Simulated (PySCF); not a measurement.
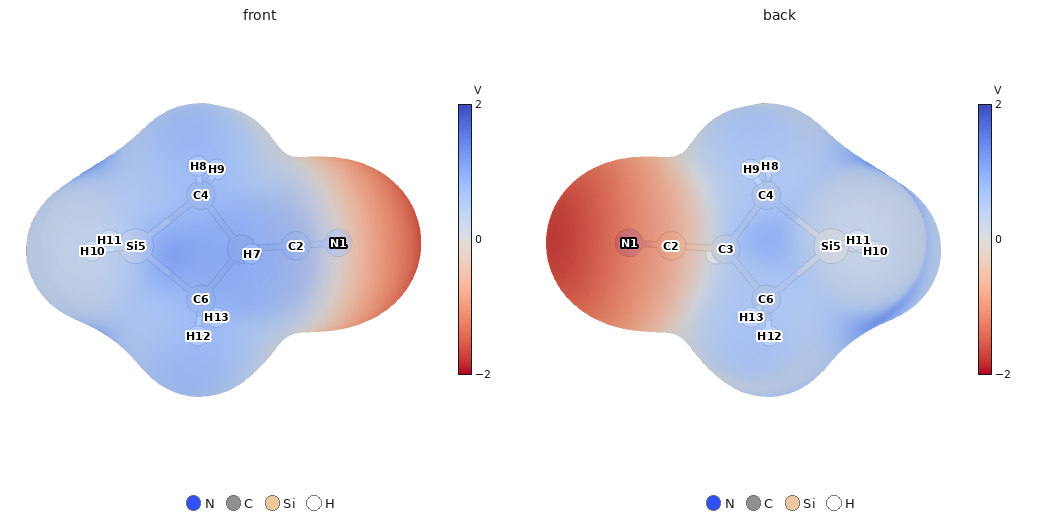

*C₄H₇NSi. The molecular electrostatic potential painted on the density surface at 0.001 e/bohr³, seen from the front and from behind; the colour scale runs from red (negative) to blue (positive).*

Geometry: GFN2-xTB.

Level of theory: PySCF, PBE0/pcSseg-1, SCF density, gas phase, non-relativistic.

```yaml
atoms:
  - { symbol: N, position_ang: [-2.5573, -0.3974, 1.7225] }
  - { symbol: C, position_ang: [-1.8209, -0.2979, 0.8516] }
  - { symbol: C, position_ang: [-0.8570, -0.1642, -0.2015] }
  - { symbol: C, position_ang: [-0.0946, 1.1852, -0.1479] }
  - { symbol: Si, position_ang: [1.5874, 0.2785, -0.2622] }
  - { symbol: C, position_ang: [0.3308, -1.1510, -0.0564] }
  - { symbol: H, position_ang: [-1.3666, -0.2940, -1.1595] }
  - { symbol: H, position_ang: [-0.3776, 1.8681, -0.9455] }
  - { symbol: H, position_ang: [-0.2628, 1.7008, 0.7965] }
  - { symbol: H, position_ang: [2.2266, 0.3452, -1.5756] }
  - { symbol: H, position_ang: [2.5289, 0.4959, 0.8315] }
  - { symbol: H, position_ang: [0.3182, -1.9471, -0.7970] }
  - { symbol: H, position_ang: [0.3406, -1.6217, 0.9257] }
```

> Describe the electrostatic potential map.

The most negative region (about −1.8 V) lies over N1, the most positive (about +1.2 V) over Si5. N1 is a likely acceptor of a hydrogen bond.

Time and hardware: the PBE0/pcSseg-1 NMR shielding run behind this (13 atoms in its input) took 25 s of wall time on one thread of Arm Neoverse V1, with a peak memory of 0.7 GiB. The host was shared with other jobs.
